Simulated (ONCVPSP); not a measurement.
**Pseudopotential generation for Cu: ONCV, PBE**

Do these settings give a usable potential? It is generated, then checked for transferability, scattering, ghosts and hardness.

Program: ONCVPSP 4.0.1.1 (patched build). Reference atom: PBE, scalar-relativistic, spherical and spin-unpolarised. All values are calculated.

## Step 1: Settings

The settings as typed:

```
element                 : copper (Cu, Z = 29)
type                    : optimised norm-conserving Vanderbilt (ONCV)
frozen core             : [Ne]
valence charge          : 19
reference configuration : 3s2 3p6 3d9 (charge +2)
partial waves           : 3s: rc 0.85 bohr, ncon 4, nbas 7, qcut 12.9 1/bohr, 2 projectors, debl 4 Ha; 3p: rc 1.00 bohr, ncon 3, nbas 7, qcut 14.7 1/bohr, 1 projector; 3d: rc 0.85 bohr, ncon 5, nbas 10, qcut 14.5 1/bohr, 2 projectors, debl 3.3 Ha
local potential         : polynomial inside 0.75 bohr (lpopt 5, dvloc0 1 Ha)
core correction         : not asked for
```

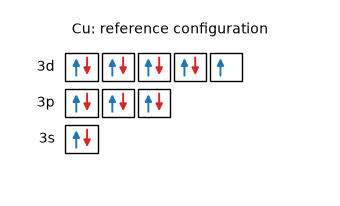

The outer shells as boxes. The arrows follow Hund's rule for the drawing; the calculation itself is spin-unpolarised.

An earlier all-electron run gives the scale for the radii.

All-electron outer shells of the reference configuration (PBE, scalar-relativistic, ld1.x):

```
shell  level (eV)  outermost node (bohr)  outermost maximum (bohr)
   3s     -140.29                   0.29                      0.61
   3p      -97.62                   0.26                      0.62
   3d      -29.63                      –                      0.60
   4s      -22.35                   0.88                      1.95
   4p      -15.35                   0.95                      2.36
```

## Step 2: Generating the potential

File Cu.dat:

```
# ATOM AND REFERENCE CONFIGURATION
# atsym  z   nc   nv     iexc    psfile
  Cu 29.00    3    3        4      upf
#
#   n    l    f
    1    0    2.00
    2    0    2.00
    2    1    6.00
    3    0    2.00
    3    1    6.00
    3    2    9.00
#
# PSEUDOPOTENTIAL AND OPTIMIZATION
# lmax
    2
#
#   l,   rc,      ep,       ncon, nbas, qcut
    0    0.85    0.00    4    7   12.90
    1    1.00    0.00    3    7   14.70
    2    0.85    0.00    5   10   14.50
#
# LOCAL POTENTIAL
# lloc, lpopt,  rc(5),   dvloc0
    4    5    0.75    1.00
#
# VANDERBILT-KLEINMAN-BYLANDER PROJECTORs
# l, nproj, debl
    0    2    4.00
    1    1    2.20
    2    2    3.30
#
# MODEL CORE CHARGE
# icmod, fcfact, rcfact
    0    0.00    0.00
#
# LOG DERIVATIVE ANALYSIS
# epsh1, epsh2, depsh
   -7.00    5.00    0.04
#
# OUTPUT GRID
# rlmax, drl
    6.00    0.01
#
# TEST CONFIGURATIONS
# ncnf
    4
# nvcnf
#   n    l    f
    4
    3    0    2.00
    3    1    6.00
    3    2   10.00
    4    0    1.00
#
    3
    3    0    2.00
    3    1    6.00
    3    2   10.00
#
    3
    3    0    2.00
    3    1    6.00
    3    2    8.00
#
    4
    3    0    1.00
    3    1    6.00
    3    2   10.00
    4    0    1.00
#
```

On the command line:

```console
$ oncvpsp.x < Cu.dat > Cu.out
```

Output in Cu.out (without the consistency checks and plot data):

```text
ONCVPSP  (Optimized Norm-Conservinng Vanderbilt PSeudopotential)
scalar-relativistic version 4.0.1.1, modified

#   n    l    f        energy (Ha)
    1    0    2.00    -3.2621756E+02
    2    0    2.00    -3.9990945E+01
    2    1    6.00    -3.4643423E+01
    3    0    2.00    -5.1554172E+00
    3    1    6.00    -3.5874390E+00
    3    2    9.00    -1.0888125E+00

Reference configufation results
  iterations    24
  all-electron total energy (Ha)   -1.65376575D+03

Begin loop to  construct optimized pseudo wave functions
and semi-local pseudopoentials for all angular momenta

WARNING wellstate: negative energy specified for n= 4 l=  0
WARNING scattering state with energy  0.25000000
WARNING will be used for the first projector

   Wellstate for l =  0  n =  5
     eigenvalue =   0.2500
     asymptotic potential =   0.7500
     half-point radius =  3.0528

Calculating optimized projector #   1

 for l=   0

    Fraction of norm inside rc  0.739126
    Optimizing pswf for qcut=  12.91 a_B^-1,  ecut=  83.33 Ha
    Residual kinetic energy error=  5.75D-05 Ha

    Energy error per electron        Cutoff
         Ha          eV             Ha
         0.01000     0.27211       56.28
         0.00100     0.02721       69.36
         0.00010     0.00272       80.43
         0.00001     0.00027      161.46

Calculating optimized projector #   2

 for l=   0

    Fraction of norm inside rc  0.018395
    Optimizing pswf for qcut=  12.91 a_B^-1,  ecut=  83.33 Ha
    Residual kinetic energy error=  8.61D-06 Ha

    Energy error per electron        Cutoff
         Ha          eV             Ha
         0.01000     0.27211       37.74
         0.00100     0.02721       56.92
         0.00010     0.00272       71.16
         0.00001     0.00027       82.67

Calculating optimized projector #   1

 for l=   1

    Fraction of norm inside rc  0.820288
    Optimizing pswf for qcut=  14.70 a_B^-1,  ecut= 108.07 Ha
    Residual kinetic energy error=  8.01D-08 Ha

    Energy error per electron        Cutoff
         Ha          eV             Ha
         0.01000     0.27211       35.50
         0.00100     0.02721       44.34
         0.00010     0.00272       51.96
         0.00001     0.00027       78.46

   Wellstate for l =  2  n =  5
     eigenvalue =   2.2112
     asymptotic potential =   2.7112
     half-point radius =  2.4732

Calculating optimized projector #   1

 for l=   2

    Fraction of norm inside rc  0.542077
    Optimizing pswf for qcut=  14.48 a_B^-1,  ecut= 104.84 Ha
    Residual kinetic energy error=  1.98D-03 Ha

    Energy error per electron        Cutoff
         Ha          eV             Ha
         0.01000     0.27211       90.94
         0.00100     0.02721      145.04
         0.00010     0.00272      482.30
         0.00001     0.00027      544.01

Calculating optimized projector #   2

 for l=   2

    Fraction of norm inside rc  0.039556
    Optimizing pswf for qcut=  14.48 a_B^-1,  ecut= 104.84 Ha
    Residual kinetic energy error=  6.03D-04 Ha

    Energy error per electron        Cutoff
         Ha          eV             Ha
         0.01000     0.27211       79.71
         0.00100     0.02721      100.61
         0.00010     0.00272      158.37
         0.00001     0.00027      353.77

Construct Vanderbilt / Kleinmman-Bylander projectors

B matrix Hermiticity error, ll=   0
   1   2   -6.0575E-04

  Orthonormal projector coefficients  2.9622E+01  2.7297E+00

B matrix Hermiticity error, ll=   2
   1   2   -3.5574E-04

  Orthonormal projector coefficients -1.9245E+01 -7.1378E+00

Pseudoatom total energy -195.244103

Diagnostic tests using Vanderbilt-Kleinman-Bylander pseudopotentials
  1 or more projectors used as specified by nproj input data

   l    rcore       rmatch      e in        delta e   norm test  slope test

   0   0.8533421   0.8792514  -5.1554172  -0.0000543   1.0002385   1.0002813
   0   0.8533421   0.8792514   0.2500000   0.0000794   1.0006518   1.0006518

   1   1.0029254   1.0333764  -3.5874390  -0.0000330   0.9999887   1.0000168

   2   0.8533421   0.8792514  -1.0888125   0.0000067   1.0001561   1.0001472
   2   0.8533421   0.8792514   2.2111875  -0.0000316   1.0004859   1.0004859

 Testing for bound ghosts
   n   l    E NL Schr. Eq   E Basis Diag.   E Cutoff

   1   0       -5.155472       -5.155012    258.64

   2   1       -3.587472       -3.587239    154.14

   3   2       -1.088806       -1.055413    760.35

 Testing for highly-localized positive-energy ghosts
       l    <radius>/rc     E Basis Diag.   E Cutoff

       0        0.961129       33.366478    258.64  WARNING - GHOST(+)

Test configuration 0

   n   l     f        eae           eps        diff
   1   0  2.0000 -326.21755518
   2   0  2.0000  -39.99094519
   2   1  6.0000  -34.64342349
   3   0  2.0000   -5.15541721   -5.15547154   -5.43D-05
   3   1  6.0000   -3.58743895   -3.58747196   -3.30D-05
   3   2  9.0000   -1.08881248   -1.08880580    6.68D-06

    Total energies and differences
      AE_ref= -1.65376575D+03  AE_tst= -1.65376575D+03  dif=  0.00D+00
      PS_ref= -1.95244103D+02  PS_tst= -1.95244103D+02  dif=  1.51D-12
      PSP excitation error= -1.51D-12

Test configuration 1

   n   l     f        eae           eps        diff
   1   0  2.0000 -325.27451999
   2   0  2.0000  -39.04522397
   2   1  6.0000  -33.69828223
   3   0  2.0000   -4.21529237   -4.21527288    1.95D-05
   3   1  6.0000   -2.65123870   -2.65120319    3.55D-05
   3   2 10.0000   -0.18516466   -0.18515024    1.44D-05
   4   0  1.0000   -0.16941097   -0.16940158    9.39D-06

    Total energies and differences
      AE_ref= -1.65376575D+03  AE_tst= -1.65484922D+03  dif= -1.08D+00
      PS_ref= -1.95244103D+02  PS_tst= -1.96327572D+02  dif= -1.08D+00
      PSP excitation error= -2.04D-07

Test configuration 2

   n   l     f        eae           eps        diff
   1   0  2.0000 -325.59186900
   2   0  2.0000  -39.35290449
   2   1  6.0000  -34.00678728
   3   0  2.0000   -4.53200588   -4.53172505    2.81D-04
   3   1  6.0000   -2.96913099   -2.96875359    3.77D-04
   3   2 10.0000   -0.50194273   -0.50193891    3.82D-06

    Total energies and differences
      AE_ref= -1.65376575D+03  AE_tst= -1.65454971D+03  dif= -7.84D-01
      PS_ref= -1.95244103D+02  PS_tst= -1.96028115D+02  dif= -7.84D-01
      PSP excitation error=  5.67D-05

Test configuration 3

   n   l     f        eae           eps        diff
   1   0  2.0000 -326.98917842
   2   0  2.0000  -40.78273461
   2   1  6.0000  -35.43330306
   3   0  2.0000   -5.90521701   -5.90572598   -5.09D-04
   3   1  6.0000   -4.32924979   -4.32995903   -7.09D-04
   3   2  8.0000   -1.79749025   -1.79706085    4.29D-04

    Total energies and differences
      AE_ref= -1.65376575D+03  AE_tst= -1.65233181D+03  dif=  1.43D+00
      PS_ref= -1.95244103D+02  PS_tst= -1.93810216D+02  dif=  1.43D+00
      PSP excitation error=  6.07D-05

Test configuration 4

   n   l     f        eae           eps        diff
   1   0  2.0000 -326.01798412
   2   0  2.0000  -39.67182479
   2   1  6.0000  -34.33460097
   3   0  1.0000   -4.80149043   -4.80016600    1.32D-03
   3   1  6.0000   -3.23221452   -3.23003956    2.17D-03
   3   2 10.0000   -0.72857784   -0.72901938   -4.42D-04
   4   0  1.0000   -0.50270276   -0.50247824    2.25D-04

    Total energies and differences
      AE_ref= -1.65376575D+03  AE_tst= -1.65035718D+03  dif=  3.41D+00
      PS_ref= -1.95244103D+02  PS_tst= -1.91835259D+02  dif=  3.41D+00
      PSP excitation error= -2.70D-04
```

Wall time 3.1 s (1 thread of Intel Xeon 6975P-C, shared host).

The projector energies used in the s channel were -5.155, 0.250 Ha; the program set a typed value aside.

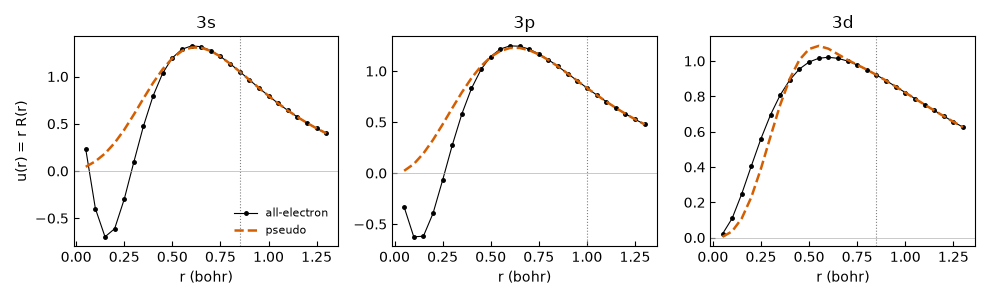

All-electron and pseudo partial waves (3s, 3p, 3d), with the matching radii dotted. The curves join 26 sampled radii, too few to resolve the innermost nodes.

## Step 3: The configuration tests of the same run

Excitation and ionisation energies from 3s2 3p6 3d9, with the error of the potential.

| valence configuration | charge | ΔE all-electron (eV) | error AE − PS (meV) |
| --- | --- | --- | --- |
| 3s2 3p6 3d10 4s1 | 0 | -29.483 | 0.0 |
| 3s2 3p6 3d10 | +1 | -21.333 | +1.5 |
| 3s2 3p6 3d8 | +3 | 39.020 | +1.7 |
| 3s1 3p6 3d10 4s1 | +1 | 92.752 | -7.3 |

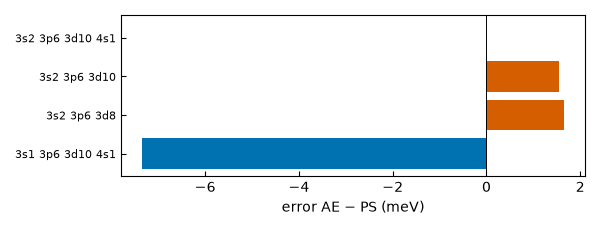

Error of the potential in each test configuration.

## Step 4: Scattering by logarithmic derivatives

Taken from the files of the generation run. The phase is arctan(r·R′/R) of the radial function R, unwrapped, with energies in Ha. A pole is an energy at which the radial function vanishes at the test radius. The pseudo phase is shifted by a multiple of π to meet the all-electron one at the reference energy. Levels narrower than the energy grid can be missing from the poles. The last column is the largest difference on the grid between −0.5 and +0.5 Ha.

```tsv
channel	radius (bohr)	reference (Ha)	poles AE	poles PS	window around the reference with phases within 0.05 rad (Ha)	largest difference near zero (rad)
s	0.86	-5.16	-0.53	-0.53	the whole range	0.000
p	1.01	-3.59	-1.44	-1.46	below 3.6	0.006
d	0.86	-1.09	2.60	2.60	the whole range	0.000
```

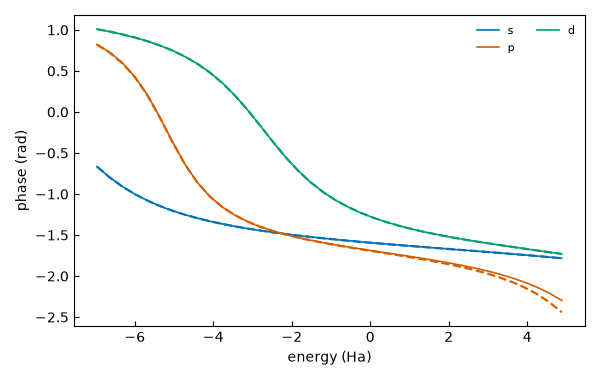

Phases by channel: all-electron solid, pseudo dashed.

## Step 5: Convergence and ghost test

Read off the output, the cutoffs (Ha) at which the residual kinetic energy of the hardest occupied pseudo-wave falls to 1 and 0.1 mHa per electron: 145 Ha and 482 Ha.

The program's own ghost test: no bound ghost flagged; GHOST(+) flagged for s at 907.9 eV.

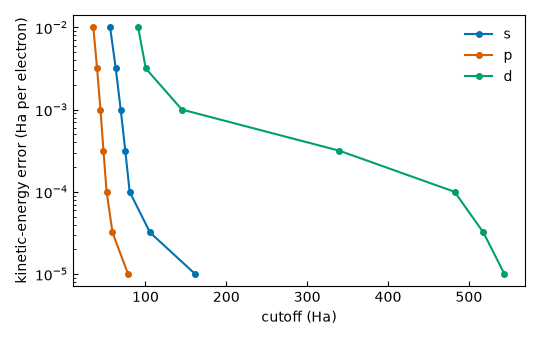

Convergence profile of the first projector's wave in each channel.

## Step 6: Outcome

| quantity | value |
| --- | --- |
| cutoffs for 1 and 0.1 mHa per electron, occupied waves | 145 Ha and 482 Ha |
| bound ghosts | none found |
| GHOST(+) flags | s at 908 eV |
| largest test error (AE − PS) | -7.3 meV, for 3s1 3p6 3d10 4s1 |
| largest phase difference near zero energy, channels read | 0.006 rad |
| projector energies reset by the program | s: -5.155, 0.250 Ha |

**Reading.** By total energies transferability is good: the largest error is 7.3 meV on 92.8 eV, for 3s1 3p6 3d10 4s1. By its cutoff, 145 Ha for the looser tolerance, it is very hard. The tighter tolerance needs 482 Ha, and converged work needs a cutoff nearer that. At the looser tolerance the 3d wave is the slowest; 3s needs 69 Ha. The program's ghost test flags no bound state. Near zero energy the phases of the channels with partial waves agree within 0.006 rad. The program also flags highly localised states, GHOST(+) (s).
